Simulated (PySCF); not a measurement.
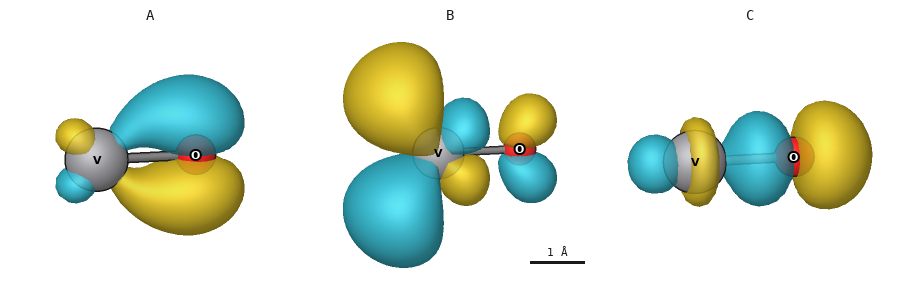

Figure. VO (quartet). Three frontier β-spin orbitals, each drawn at the value that holds 80 % of its norm (yellow and cyan are the two phases), in no order; of a degenerate pair one member is drawn.

⟨S²⟩ = 3.81, above the pure value of 3.75.

These are results of PySCF, PBE0/def2-TZVPP, non-relativistic Hamiltonian with scalar-relativistic core potentials where named, at a bond length of 1.571 Å, not measurements.

### Label each orbital by symmetry, say whether it is occupied, and order them by energy.

Orbital C: σ, occupied in this spin, −9.67 eV; mainly on O (80 %).
Orbital A: π, occupied in this spin, −9.52 eV; mainly on O (80 %).
Orbital B: π, empty in this spin, −0.33 eV; mainly on V (90 %).
